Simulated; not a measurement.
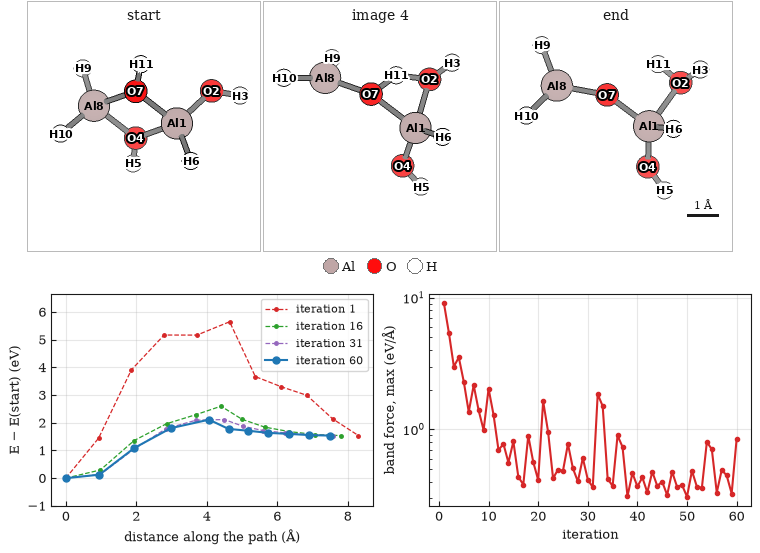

A nudged-elastic-band calculation for Al₂H₆O₃. Images are numbered from 0 (start) to 10 (end). The plot follows the band through its iterations. The picture is a ball-and-stick view, seen at a tilt.

The calculation used an electronic-structure code, RKS PBE0/def2-SVP. Settings: 9 movable images; climbing image; force threshold 0.05 eV/Å; iteration limit 60; optimiser L-BFGS; starting path through a guess of the saddle point.

**Did the band converge, and can the barrier be trusted?**

The result isn't final. The band hadn't converged when the run stopped after 60 iterations. The largest component of the band force went from 9.1 to 0.84 eV/Å. The barrier read from it is provisional, though the highest image hardly moved in the last two iterations. The first iteration put the highest image at 5.65 eV. The energy climbs by 2.11 eV to image 4 and then falls by 0.58 eV, so the end point sits at +1.54 eV.

Cost: 12 min on 4 threads of Arm Neoverse V1, with other jobs on the host, peak memory 0.24 GiB.
